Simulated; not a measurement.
## Geometry relaxation, with input and output: C₃H₃CuN₂

C₃H₃CuN₂ (Cu(CNMe)(CN)), computed with RKS PBE-D4/def2-SVP.

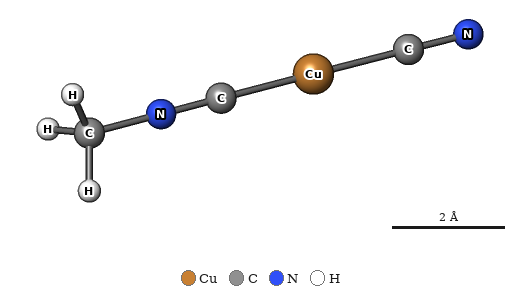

**Figure 1.** The input geometry (ball-and-stick view, seen at a tilt). Sticks mark near contacts.

## Results in brief

```tsv
quantity	value
outcome	converged
total energy	−50755.3434 eV
mean-field energy	−50755.1721 eV
largest force (length of the vector) at the end	0.001 eV/Å
hardware	1 thread of Arm Neoverse V2, 112 GiB of memory available, shared host
wall time	26 s
peak memory	0.15 GiB
```

## Input
```yaml
crystal:
  periodic: [false, false, false]
  atoms:
    - { symbol: Cu, position_ang: [0.00957, 0.011249, -2.074549] }
    - { symbol: C, position_ang: [0.007415, 0.009492, -0.255941] }
    - { symbol: "N", position_ang: [0.000244, 0.001302, 0.923656] }
    - { symbol: C, position_ang: [-0.005615, -0.005471, 2.333714] }
    - { symbol: H, position_ang: [-1.048601, -0.009792, 2.710187] }
    - { symbol: H, position_ang: [0.511374, 0.895731, 2.721145] }
    - { symbol: H, position_ang: [0.515464, -0.908052, 2.712387] }
    - { symbol: C, position_ang: [0.00655, 0.006119, -3.946169] }
    - { symbol: "N", position_ang: [0.0036, -0.000589, -5.12442] }
basis:
  gaussian: { orbitals: def2-SVP }
hamiltonian:
  xc: pbe
  dispersion: d4
output:
  forces: true
relax:
  f_tol: 0.003
  max_steps: 120
```

Launch command:
```bash
dft run input.yaml --threads 1 --pin off --max-ram 2560MiB --backend cpu --events-out ev --progress --plain --runs-dir out
```

## Output
```
The last accepted step is kept in [file] (removed where the run ends without a failure and the disk answers)
Engine: dft, aarch64-unknown-linux-gnu
Functional definition: PBE
  parameter kappa = 0.804
  parameter beta = 0.06672455060314922
  exchange = pbe_x(kappa = kappa, mu = beta*pi^2/3)
  correlation = pbe_c(beta = beta)
1376 factors; their error is unknown
mean field evaluation 1: about -50746.5463 eV, gradient 5.8e1 eV
mean field evaluation 2: about -50699.9858 eV, gradient 1.4e2 eV
mean field evaluation 4: about -50753.8299 eV, gradient 3.0e1 eV
mean field evaluation 8: about -50755.2302 eV, gradient 1.7e0 eV
mean field evaluation 16: about -50755.1719 eV, gradient 1.1e-3 eV
mean field -50755.17192051 eV, -1865.2181649874 hartree, gradient 2.7e-5 eV, S^2 0.000000; 0 other end points of the search recorded, 0 dependent functions left out
the calculation of the forces begins
reference -50755.17197741 eV, -1865.2181670787 hartree; 32, 32 occupied and 84, 84 virtual orbitals, 1376 factors
relax step   1: F+E_penalty+E_count = -50755.34331412 eV  Δ(F+E_penalty+E_count) = +0.000e0 eV  max|allowed force component| = 2.937e-2 eV/Å  Δτ_max = 0.0000 Å  (32 SCF iters, accepted)
these checks for a lower state are left out or cut short: starts, cluster_reference, orbital_swaps, neighbouring_geometries, increment
1376 factors; their error is unknown
mean field -50755.17194358 eV, -1865.2181658354 hartree, gradient 1.7e-5 eV, S^2 0.000000; 0 other end points of the search recorded, 0 dependent functions left out
the calculation of the forces begins
reference -50755.17200049 eV, -1865.2181679268 hartree; 32, 32 occupied and 84, 84 virtual orbitals, 1376 factors
relax step   2: F+E_penalty+E_count = -50755.34333694 eV  Δ(F+E_penalty+E_count) = -2.281e-5 eV  max|allowed force component| = 1.950e-2 eV/Å  Δτ_max = 0.0014 Å  (25 SCF iters, accepted)
these checks for a lower state are left out or cut short: starts, cluster_reference, orbital_swaps, neighbouring_geometries, increment
1376 factors; their error is unknown
mean field evaluation 32: about -50755.1720 eV, gradient 1.3e-3 eV
mean field -50755.17200390 eV, -1865.2181680520 hartree, gradient 1.9e-5 eV, S^2 0.000000; 0 other end points of the search recorded, 0 dependent functions left out
the calculation of the forces begins
reference -50755.17206081 eV, -1865.2181701434 hartree; 32, 32 occupied and 84, 84 virtual orbitals, 1376 factors
relax step   3: F+E_penalty+E_count = -50755.34338142 eV  Δ(F+E_penalty+E_count) = -4.448e-5 eV  max|allowed force component| = 8.814e-3 eV/Å  Δτ_max = 0.0071 Å  (33 SCF iters, accepted)
these checks for a lower state are left out or cut short: starts, cluster_reference, orbital_swaps, neighbouring_geometries, increment
1376 factors; their error is unknown
mean field -50755.17200202 eV, -1865.2181679830 hartree, gradient 1.9e-5 eV, S^2 0.000000; 0 other end points of the search recorded, 0 dependent functions left out
the calculation of the forces begins
reference -50755.17205893 eV, -1865.2181700745 hartree; 32, 32 occupied and 84, 84 virtual orbitals, 1376 factors
relax step   4: F+E_penalty+E_count = -50755.34338731 eV  Δ(F+E_penalty+E_count) = -5.892e-6 eV  max|allowed force component| = 6.329e-3 eV/Å  Δτ_max = 0.0026 Å  (36 SCF iters, accepted)
these checks for a lower state are left out or cut short: starts, cluster_reference, orbital_swaps, neighbouring_geometries, increment
1376 factors; their error is unknown
mean field -50755.17200611 eV, -1865.2181681333 hartree, gradient 1.9e-5 eV, S^2 0.000000; 0 other end points of the search recorded, 0 dependent functions left out
the calculation of the forces begins
reference -50755.17206302 eV, -1865.2181702248 hartree; 32, 32 occupied and 84, 84 virtual orbitals, 1376 factors
relax step   5: F+E_penalty+E_count = -50755.34338819 eV  Δ(F+E_penalty+E_count) = -8.777e-7 eV  max|allowed force component| = 1.057e-3 eV/Å  Δτ_max = 0.0009 Å  (24 SCF iters, accepted)
1376 factors; their error is unknown
mean field evaluation 64: about -50755.1720 eV, gradient 1.6e-2 eV
```

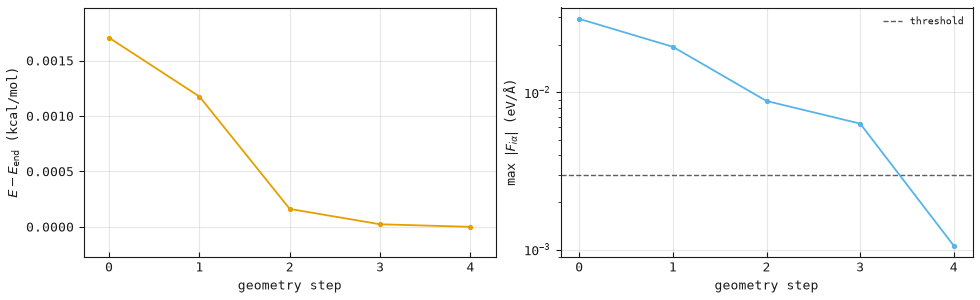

**Figure 2.** Progress of the relaxation, step by step (the first geometry is step 0 here and step 1 in the log). Over 4 geometry steps the energy falls by next to nothing (0.0 kcal/mol). The largest force component goes from 0.029 to 0.0011 eV/Å. The atom that moves furthest after the best rigid fit is C2 (0.012 Å). Largest moves by element: C 0.012 Å, N 0.011 Å, Cu 0.010 Å, H 0.006 Å. (Atoms are counted from 1 in the order of the input.)

```
mean field -50755.17200611 eV, -1865.2181681333 hartree, gradient 1.9e-5 eV, S^2 0.000000; 1 other end points of the search recorded, 0 dependent functions left out
the calculation of the forces begins
reference -50755.17206302 eV, -1865.2181702248 hartree; 32, 32 occupied and 84, 84 virtual orbitals, 1376 factors
Total energy: -50755.34344510 eV, -1865.2244684001 hartree
Atom 0 at     0.003740     0.003182    -2.075612 Å, force    -0.000015    -0.000060     0.000170 eV/Å
Atom 1 at     0.000095    -0.000011    -0.255758 Å, force     0.000145     0.000131     0.000279 eV/Å
Atom 2 at    -0.002074    -0.001879     0.923845 Å, force     0.000193     0.000204     0.000677 eV/Å
Atom 3 at    -0.004383    -0.003809     2.333894 Å, force    -0.000213    -0.000232     0.001057 eV/Å
Atom 4 at    -1.046336    -0.006727     2.712996 Å, force    -0.000591     0.000050    -0.000777 eV/Å
Atom 5 at     0.513593     0.898691     2.716769 Å, force     0.000261     0.000449    -0.000762 eV/Å
Atom 6 at     0.517721    -0.904961     2.714323 Å, force     0.000338    -0.000474    -0.000773 eV/Å
Atom 7 at     0.007660     0.006670    -3.946117 Å, force    -0.000247    -0.000113    -0.000668 eV/Å
Atom 8 at     0.009986     0.008834    -5.124330 Å, force     0.000129     0.000046     0.000797 eV/Å
Dipole moment:    -0.004761    -0.004188     2.458606 e Å
```

## Trajectory as extended XYZ (Å, eV, eV/Å), 5 frames, from step=1 to step=5
```
9
Properties=species:S:1:pos:R:3:forces:R:3 step=1 energy=-50755.34331
Cu    0.0096    0.0112   -2.0745    0.0014   0.0025  -0.0294
C     0.0074    0.0095   -0.2559   -0.0095  -0.0111   0.0176
N     0.0002    0.0013    0.9237    0.0085   0.0098   0.0012
C    -0.0056   -0.0055    2.3337   -0.0019  -0.0022   0.0021
H    -1.0486   -0.0098    2.7102    0.0017   0.0002  -0.0017
H     0.5114    0.8957    2.7211   -0.0006  -0.0012  -0.0019
H     0.5155   -0.9081    2.7124   -0.0006   0.0016  -0.0017
C     0.0066    0.0061   -3.9462    0.0007  -0.0018   0.0057
N     0.0036   -0.0006   -5.1244    0.0003   0.0021   0.0081
9
Properties=species:S:1:pos:R:3:forces:R:3 step=2 energy=-50755.34334
Cu    0.0089    0.0103   -2.0748    0.0013   0.0023  -0.0195
C     0.0065    0.0084   -0.2558   -0.0084  -0.0099   0.0118
N    -0.0001    0.0009    0.9237    0.0075   0.0087  -0.0006
C    -0.0055   -0.0053    2.3338   -0.0016  -0.0019   0.0011
H    -1.0483   -0.0094    2.7104    0.0007   0.0002  -0.0004
H     0.5116    0.8961    2.7205   -0.0001  -0.0003  -0.0006
H     0.5157   -0.9077    2.7125   -0.0001   0.0006  -0.0004
C     0.0067    0.0062   -3.9460    0.0005  -0.0017   0.0090
N     0.0043    0.0005   -5.1242    0.0003   0.0019  -0.0004
9
Properties=species:S:1:pos:R:3:forces:R:3 step=3 energy=-50755.34338
Cu    0.0054    0.0055   -2.0759    0.0008   0.0012   0.0088
C     0.0022    0.0028   -0.2556   -0.0030  -0.0037  -0.0061
N    -0.0015   -0.0010    0.9240    0.0029   0.0035  -0.0007
C    -0.0047   -0.0043    2.3340   -0.0006  -0.0006  -0.0003
H    -1.0469   -0.0076    2.7123   -0.0015   0.0001   0.0005
H     0.5130    0.8978    2.7179    0.0007   0.0012   0.0004
H     0.5171   -0.9058    2.7138    0.0008  -0.0013   0.0005
C     0.0075    0.0066   -3.9461   -0.0004  -0.0011  -0.0062
N     0.0081    0.0060   -5.1243    0.0004   0.0009   0.0031
9
Properties=species:S:1:pos:R:3:forces:R:3 step=4 energy=-50755.34339
Cu    0.0042    0.0038   -2.0756    0.0003   0.0004   0.0039
C     0.0006    0.0007   -0.2557   -0.0008  -0.0011  -0.0029
N    -0.0020   -0.0017    0.9239    0.0010   0.0012  -0.0005
C    -0.0045   -0.0040    2.3339   -0.0003  -0.0003  -0.0009
H    -1.0465   -0.0069    2.7127   -0.0002   0.0000   0.0009
H     0.5135    0.8985    2.7168    0.0001   0.0001   0.0009
H     0.5176   -0.9052    2.7140    0.0001  -0.0002   0.0009
C     0.0077    0.0067   -3.9459   -0.0005  -0.0006   0.0040
N     0.0095    0.0081   -5.1241    0.0003   0.0004  -0.0063
9
Properties=species:S:1:pos:R:3:forces:R:3 step=5 energy=-50755.34339
Cu    0.0037    0.0032   -2.0756    0.0000  -0.0001   0.0002
C     0.0001    0.0000   -0.2558    0.0001   0.0001   0.0003
N    -0.0021   -0.0019    0.9238    0.0002   0.0002   0.0007
C    -0.0044   -0.0038    2.3339   -0.0002  -0.0002   0.0011
H    -1.0463   -0.0067    2.7130   -0.0006   0.0001  -0.0008
H     0.5136    0.8987    2.7168    0.0003   0.0004  -0.0008
H     0.5177   -0.9050    2.7143    0.0003  -0.0005  -0.0008
C     0.0077    0.0067   -3.9461   -0.0002  -0.0001  -0.0007
N     0.0100    0.0088   -5.1243    0.0001   0.0000   0.0008
```
